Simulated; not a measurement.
# What NaCaF3 (built on the sites of a database entry of CsCaF3) distorts into, part 2 of 2

Aim: this structure of NaCaF3 (built on the sites of a database entry of CsCaF3) is to be tested for unstable modes, and one is followed downhill.

DFT PBE+D3(BJ), scalar-relativistic, plane waves, PAW.

So far, highest frequency on the path or at a solved wavevector (cm⁻¹): step 2 (phonons on a q mesh) 538. Also lowest frequency on the path (cm⁻¹): step 2 -138.

The structure was built from a prototype and need not be the compound's stable phase.

### Step 6. Relaxation from the frozen mode

Starting from the lowest point found, all atoms and the cell are let go, so that strain and other modes of the same symmetry can join in.

Contents of input.yaml:

```yaml
crystal:
  lattice:
    - [4.3977833632, 4.3977833632, 0.0]
    - [4.3977833632, 0.0, 4.3977833632]
    - [4.3977833632, 0.0, -4.3977833632]
  atoms:
    - { symbol: Na, position: [0.0, 0.0, 0.0] }
    - { symbol: Na, position: [0.0, 0.5, 0.5] }
    - { symbol: Ca, position: [0.5, 0.25, 0.75] }
    - { symbol: Ca, position: [0.5, 0.75, 0.25] }
    - { symbol: F, position: [0.5, -0.0482361264, 0.5482361264] }
    - { symbol: F, position: [0.5, 0.5482361264, 0.9517638736] }
    - { symbol: F, position: [0.0, 0.5482361264, -0.0482361264] }
    - { symbol: F, position: [0.0, -0.0482361264, 0.5482361264] }
    - { symbol: F, position: [0.4035277471, 0.0964722529, 0.0964722529] }
    - { symbol: F, position: [0.5964722529, 0.4035277471, 0.4035277471] }
kpoints:
  mp_grid: { grid: [6, 6, 6] }
hamiltonian:
  xc: pbe
  dispersion: d3bj
scf:
  occupations: { method: fixed }
output:
  forces: true
  stress: true
  eigenvalues: true
relax:
  adjacent_minimum: "off"
  f_tol: 0.002
  max_steps: 120
  cell: { stress_tol: 0.03 }
```

Command:

```
> dft run input.yaml --threads 4 --pin off --max-ram 7168MiB --backend cpu --events-out ev --progress --plain --runs-dir out
```

Numbers of over 12 decimals in the logs are rounded to 6 here.

The program printed:

```text
[...]
Crystal: 10 atoms, lattice volume = 170.111 Å³
Basis set: ecut = 420 eV, 3383 PW (Γ), exchange–correlation on 90×90×90 points (8 copies of the dense FFT grid, shifted against one another)
Bands: 50, of which v1, the nominal top of the filled ones, is band 40 counted from 1 (39 counted from 0)
Symmetry: 8 space group operations
[...]
k-points: 46 of 216
[...]
SCF iter   1: F=—  HF=-11474.619682 eV  |F-HF|=—  |Δ(HF+E_count)|=         —  Δρ=6.28e-4  dr2=5.95e-4  ethr=1.77e-3  ⟨swp⟩=5.5  Hψ=9396  notcnv=0  defer=319
[...]
SCF iter   6: F=-11474.621009 eV  HF=-11474.621009 eV  |F-HF|=1.92e-8  |Δ(HF+E_count)|=   1.35e-6  Δρ=6.00e-6  dr2=3.90e-8  ethr=1.25e-10  ⟨swp⟩=14.3  Hψ=13911  notcnv=0
SCF 1 converged in 6 iterations: F = -11474.621009 eV  dr2 = 3.90e-8
[...]
relax step   1: F+E_penalty+E_count = -11474.62100889 eV  Δ(F+E_penalty+E_count) = +0.000e0 eV  max|allowed force component| = 2.803e-1 eV/Å  Δτ_max = 0.0000 Å  P = -2.839 GPa  Ω = 170.111 Å³  (6 SCF iters, dr2 threshold 1.00e-7 eV, accepted)
Crystal: 10 atoms, lattice volume = 158.277 Å³
Basis set: ecut = 420 eV, 3111 PW (Γ), exchange–correlation on 90×90×90 points (8 copies of the dense FFT grid, shifted against one another)
[...]
iter 1 solved again at ethr=8.71e-4 eV; its pass at ethr=3.10e-3 eV (dr2=6.97e-1 eV) is discarded
[...]
SCF iter   8: F=-11475.152122 eV  HF=-11475.152122 eV  |F-HF|=3.30e-7  |Δ(HF+E_count)|=   1.00e-6  Δρ=1.15e-5  dr2=1.63e-7  ethr=1.25e-9  ⟨swp⟩=12.2  Hψ=11559  notcnv=0
SCF 2 converged in 8 iterations: F = -11475.152122 eV  dr2 = 1.63e-7
relax step   2: F+E_penalty+E_count = -11475.15212203 eV  Δ(F+E_penalty+E_count) = -5.311e-1 eV  max|allowed force component| = 3.645e-1 eV/Å  Δτ_max = 0.1945 Å  P = -0.897 GPa  Ω = 158.277 Å³  energy of the carried Pulay correction = +3.277e-2 eV  (8 SCF iters, dr2 threshold 1.00e-6 eV, accepted)
Crystal: 10 atoms, lattice volume = 150.488 Å³
Basis set: ecut = 420 eV, 2893 PW (Γ), exchange–correlation on 90×90×90 points (8 copies of the dense FFT grid, shifted against one another)
[...]
SCF iter   8: F=-11475.378385 eV  HF=-11475.378385 eV  |F-HF|=1.43e-7  |Δ(HF+E_count)|=   2.11e-7  Δρ=6.68e-6  dr2=4.78e-8  ethr=1.25e-9  ⟨swp⟩=12.5  Hψ=11377  notcnv=0
SCF 3 converged in 8 iterations: F = -11475.378385 eV  dr2 = 4.78e-8
relax step   3: F+E_penalty+E_count = -11475.37838486 eV  Δ(F+E_penalty+E_count) = -2.263e-1 eV  max|allowed force component| = 1.760e-1 eV/Å  Δτ_max = 0.1927 Å  P = +0.360 GPa  Ω = 150.488 Å³  energy of the carried Pulay correction = +5.566e-2 eV  (8 SCF iters, dr2 threshold 1.00e-6 eV, accepted)
[... from here on, the SCF cycles and remarks between the steps are left out ...]
relax step   4: F+E_penalty+E_count = -11475.39511244 eV  Δ(F+E_penalty+E_count) = -1.673e-2 eV  max|allowed force component| = 8.486e-2 eV/Å  Δτ_max = 0.0976 Å  P = +0.038 GPa  Ω = 151.194 Å³  energy of the carried Pulay correction = +5.353e-2 eV  (6 SCF iters, dr2 threshold 1.00e-6 eV, accepted)
relax step   5: F+E_penalty+E_count = -11475.40060573 eV  Δ(F+E_penalty+E_count) = -5.493e-3 eV  max|allowed force component| = 6.147e-2 eV/Å  Δτ_max = 0.0652 Å  P = -0.034 GPa  Ω = 151.639 Å³  energy of the carried Pulay correction = +5.220e-2 eV  (6 SCF iters, dr2 threshold 4.50e-7 eV, accepted)
relax step   6: F+E_penalty+E_count = -11475.40371812 eV  Δ(F+E_penalty+E_count) = -3.112e-3 eV  max|allowed force component| = 1.632e-3 eV/Å  Δτ_max = 0.0244 Å  P = -0.028 GPa  Ω = 151.523 Å³  energy of the carried Pulay correction = +5.255e-2 eV  (6 SCF iters, dr2 threshold 2.36e-7 eV, accepted)
relax step   7: F+E_penalty+E_count = -11475.40408447 eV  Δ(F+E_penalty+E_count) = -3.663e-4 eV  max|allowed force component| = 9.010e-4 eV/Å  Δτ_max = 0.0006 Å  P = +0.015 GPa  Ω = 151.420 Å³  energy of the carried Pulay correction = +5.286e-2 eV  (5 SCF iters, dr2 threshold 1.92e-8 eV, accepted)
relax step   8: F+E_penalty+E_count = -11475.38100917 eV  Δ(F+E_penalty+E_count) = +2.308e-2 eV  max|allowed force component| = 9.159e-4 eV/Å  Δτ_max = 0.0000 Å  P = -0.383 GPa  Ω = 151.420 Å³  stress off target by 4.13e-1 GPa  SCF on the basis re-selected at this cell (its energy is not comparable with the rows above)  (7 SCF iters)
relax step   9: F+E_penalty+E_count = -11475.38488645 eV  Δ(F+E_penalty+E_count) = -3.877e-3 eV  max|allowed force component| = 1.587e-3 eV/Å  Δτ_max = 0.0032 Å  P = -0.015 GPa  Ω = 150.489 Å³  energy of the carried Pulay correction = +2.686e-3 eV  (5 SCF iters, dr2 threshold 4.27e-7 eV, accepted)
relax step  10: F+E_penalty+E_count = -11475.38230265 eV  Δ(F+E_penalty+E_count) = +2.584e-3 eV  max|allowed force component| = 1.624e-3 eV/Å  Δτ_max = 0.0000 Å  P = -0.042 GPa  Ω = 150.489 Å³  stress off target by 5.02e-2 GPa  SCF on the basis re-selected at this cell (its energy is not comparable with the rows above)  (7 SCF iters)
relax step  11: F+E_penalty+E_count = -11475.38263079 eV  Δ(F+E_penalty+E_count) = -3.281e-4 eV  max|allowed force component| = 1.389e-4 eV/Å  Δτ_max = 0.0008 Å  P = -0.003 GPa  Ω = 150.382 Å³  energy of the carried Pulay correction = +3.097e-4 eV  (5 SCF iters, dr2 threshold 6.29e-9 eV, accepted)
[...]
SCF iter   5: F=-11475.382306 eV  HF=-11475.382306 eV  |F-HF|=1.09e-11  |Δ(HF+E_count)|=  7.09e-11  Δρ=1.15e-7  dr2=1.74e-11  ethr=1.00e-12  ⟨swp⟩=13.9  Hψ=12816  notcnv=0
SCF 12 converged in 5 iterations: F = -11475.382306 eV  dr2 = 1.74e-11
relax step  12: F+E_penalty+E_count = -11475.38230642 eV  Δ(F+E_penalty+E_count) = +3.244e-4 eV  max|allowed force component| = 1.414e-4 eV/Å  Δτ_max = 0.0000 Å  P = -0.005 GPa  Ω = 150.382 Å³  stress off target by 5.95e-3 GPa  SCF on the basis re-selected at this cell (its energy is not comparable with the rows above)  (5 SCF iters)
[...]
SCF converged after 5 iterations
Free energy (F): -11475.382306 eV
[...]
Internal energy: -11475.382306 eV  (E = F + TS)
E sigma→0 (E₀):  -11475.382306 eV
Fermi energy:    1.318030 eV
[...]
--- Forces (eV/Å), atoms counted from 1 ---
  atom   1  Na     0.00005516    -0.00005516     0.00000000
  atom   2  Na    -0.00005516     0.00005516    -0.00000000
  atom   3  Ca     0.00000000    -0.00000000     0.00000000
  atom   4  Ca    -0.00000000    -0.00000000     0.00000000
  atom   5  F      0.00000000     0.00000000    -0.00009842
  atom   6  F      0.00000000     0.00000000     0.00009842
  atom   7  F      0.00000000    -0.00000000     0.00009842
  atom   8  F      0.00000000     0.00000000    -0.00009842
  atom   9  F      0.00014135    -0.00014135     0.00000000
  atom  10  F     -0.00014135     0.00014135    -0.00000000
  max |Σ_I F_I| component: 1.08e-19 eV/Å
--- Stress (GPa, compression-positive) ---
       -0.005840      -0.000108      -0.000000
       -0.000108      -0.005840       0.000000
       -0.000000       0.000000      -0.003320
  P = ⅓ Tr σ = -0.0050 GPa (-0.050 kbar)
--- Band table (eV; the first three rows and the last of 46) ---
  k-point 0: bands = [... 36 lower, 0.8251, 0.8635, 1.0484, 1.3180, 7.3642, 10.1141, 10.2777, 10.5725, ... 6 higher]
  k-point 1: bands = [... 36 lower, 0.8027, 0.9132, 0.9829, 1.3003, 7.6617, 10.1893, 10.3019, 10.5845, ... 6 higher]
  k-point 2: bands = [... 36 lower, 0.8297, 0.9113, 0.9766, 1.2703, 8.4361, 10.1753, 10.4091, 10.5935, ... 6 higher]
  k-point 45: bands = [... 36 lower, 0.8272, 0.8436, 1.0324, 1.0554, 9.8723, 10.0499, 10.3234, 10.4709, ... 6 higher]
--- Relaxed structure (9 steps of the walk, 9 accepted, 3 SCFs on fresh bases) ---
  F+E_penalty+E_count = -11475.38230642 eV   max|allowed force component| = 1.414e-4 eV/Å   (the final SCF, on the basis selected at the relaxed cell)
  cell:  # Å, volume = 150.3825 Å³
    - [4.336375, 4.336375, 0.0]
    - [4.226722, 0.109652, 4.211649]
    - [4.226722, 0.109652, -4.211649]
  atoms:
    - { symbol: Na, position: [0.045345, -0.045345, -0.045345] }
    - { symbol: Na, position: [-0.045345, 0.545345, 0.545345] }
    - { symbol: Ca, position: [0.500000, 0.25, 0.75] }
    - { symbol: Ca, position: [0.500000, 0.75, 0.250000] }
    - { symbol: F, position: [0.500000, -0.083601, 0.583601] }
    - { symbol: F, position: [0.500000, 0.583601, 0.916399] }
    - { symbol: F, position: [-3.469446951953614e-18, 0.583601, -0.083601] }
    - { symbol: F, position: [-3.469446951953614e-18, -0.083601, 0.583601] }
    - { symbol: F, position: [0.342072, 0.157928, 0.157928] }
    - { symbol: F, position: [0.657928, 0.342072, 0.342072] }
```

Wall time 11 min (4 threads of Arm Neoverse N1, shared host); peak memory 0.71 GiB.

Relaxation path:

```
step  energy less that of the first step (eV)  largest force component (eV/Å)  pressure (GPa)  volume (Å³)
   1                                   0.0000                          0.2803           -2.84       170.11
   2                                  -0.5311                          0.3645           -0.90       158.28
   3                                  -0.7574                          0.1760            0.36       150.49
   4                                  -0.7741                          0.0849            0.04       151.19
   5                                  -0.7796                          0.0615           -0.03       151.64
   6                                  -0.7827                          0.0016           -0.03       151.52
   7                                  -0.7831                          0.0009            0.01       151.42
  8*                                  -0.7600                          0.0009           -0.38       151.42
   9                                  -0.7639                          0.0016           -0.02       150.49
 10*                                  -0.7613                          0.0016           -0.04       150.49
  11                                  -0.7616                          0.0001            0.00       150.38
 12*                                  -0.7613                          0.0001           -0.01       150.38
```

Relaxation steps marked * repeat the geometry before them on a plane-wave basis chosen anew for their cell, so energy and pressure can jump there.

Forces are held to the 8 operations that the run works with; a distortion that breaks them can't arise in this run.

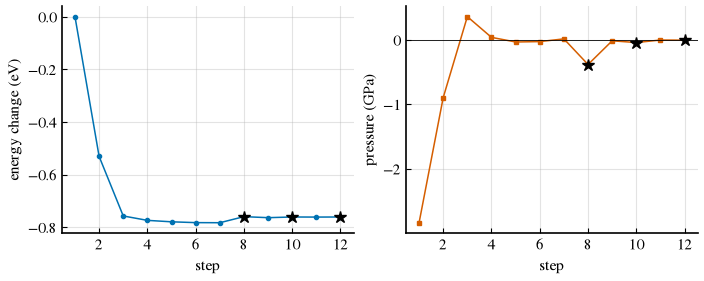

Energy and pressure along the relaxation. Stars mark steps on a basis chosen anew.

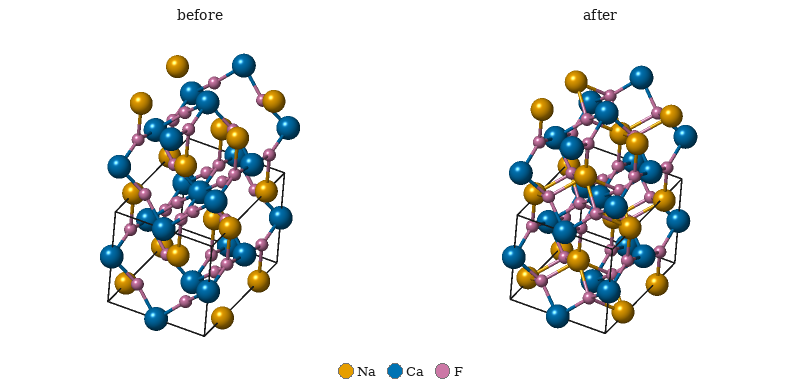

The structure before and after the relaxation, drawn at the same scale. Bonds to atoms that aren't drawn are left out.

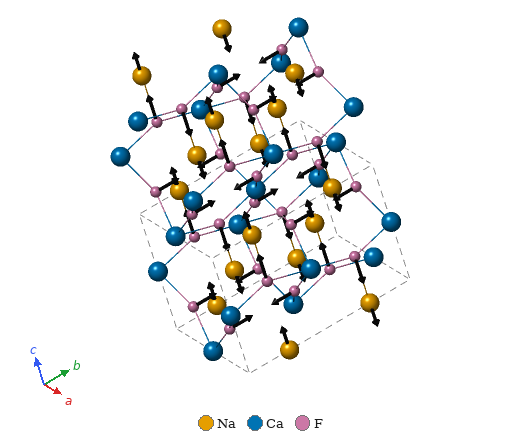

Displacements in the relaxation, exaggerated, measured against the changing cell; the longest in the cell stands for 0.36 Å. Bonds to atoms that aren't drawn are left out. 1×1×2 conventional cells are drawn. Some periodic images of atoms are drawn too.

```
conventional cell, symmetrised  before  after   change
                         a (Å)   6.219  6.133   -1.4 %
                         b (Å)   8.796  8.423   -4.2 %
                         c (Å)   6.219  5.822   -6.4 %
              volume (Å³/atom)   17.01  15.04  -11.6 %
```

The atoms that moved most (Å, as changes of fractional coordinates times the final cell):

```
atom      dx      dy      dz  length
  F9   0.253  -0.253   0.000   0.358
 F10  -0.253   0.253   0.000   0.358
  F5   0.000   0.000  -0.298   0.298
  F8   0.000   0.000  -0.298   0.298
  F6   0.000   0.000   0.298   0.298
  F7   0.000   0.000   0.298   0.298
 Na1  -0.187   0.187   0.000   0.264
 Na2   0.187  -0.187   0.000   0.264
```

Final coordinates:

```cif
data_structure
_symmetry_space_group_name_H-M 'P 1'
_symmetry_Int_Tables_number 1
_cell_length_a 6.1326
_cell_length_b 5.9678
_cell_length_c 5.9678
_cell_angle_alpha 89.776
_cell_angle_beta 59.083
_cell_angle_gamma 59.083
_cell_volume 150.38
loop_
_atom_site_label
_atom_site_type_symbol
_atom_site_fract_x
_atom_site_fract_y
_atom_site_fract_z
_atom_site_occupancy
Na1 Na 0.04535 0.95465 0.95465 1
Na2 Na 0.95465 0.54535 0.54535 1
Ca3 Ca 0.50000 0.25000 0.75000 1
Ca4 Ca 0.50000 0.75000 0.25000 1
F5 F 0.50000 0.91640 0.58360 1
F6 F 0.50000 0.58360 0.91640 1
F7 F 0.00000 0.58360 0.91640 1
F8 F 0.00000 0.91640 0.58360 1
F9 F 0.34207 0.15793 0.15793 1
F10 F 0.65793 0.34207 0.34207 1
```

This step gave:

```yaml
pressure: -0.005000 GPa
gap_on_the_k_mesh: 6.046 eV
volume_per_atom: 15.04 Å³
```

The distorted start has space group Imma; the relaxation ends in Imma.

### Step 7. Results

```yaml
unstable_mode_of_the_parent: q = (-0.5, -0.5, -0.5), 138i cm⁻¹
depth_at_the_lowest_point_sampled: 69.4 meV/atom
largest_atomic_shift_at_that_point: 0.6 Å
space_group_reached_within_0p01_a: Imma
energy_gained_over_the_parent_first_relaxation_on_the_mesh_of_the_frozen_mode: 146 meV/atom
volume_per_atom_phase_reached: 15.0 Å³
gap_on_the_k_mesh_phase_reached: 6.05 eV
```

What this shows: Along this mode the structure falls into Imma, 146 meV/atom below the parent. At the parent's cell the well is 69.43 meV/atom deep on the steps tried, with its lowest point at a shift of 0.6 Å. That is the last step tried, so the steps alone don't bracket the bottom of the well. Relaxing atoms and cell changes the gain by +76.13 meV/atom against the lowest step (energies at zero smearing). The modes of the phase reached were not computed on this path. Of the 4 patterns followed to their end from this parent, this one reaches the lowest energy. Each path keeps the symmetry of its pattern, so a lower phase may lie along a pattern not tried. The q mesh stands for a supercell only 8.8 Å across, so branches between the solved wavevectors are rough. The volume moved by more than a tenth on the k mesh of the start, so the energy gain is rough. In the phonons the program treats the change of the C6 weights of the dispersion term with coordination only in part. The starting cell was built on a prototype and not taken from a measurement, so the phase need not exist.

[Logs are printed without paths, hosts, clocks, repeated set-up lines and the standing remarks that a program may print on its own settings, such as how far it seeks lower states.]

[Hosts, paths, dates, database ids (printed as entryN), source tags and the programs' standing remarks are cut or masked in the printed files.]
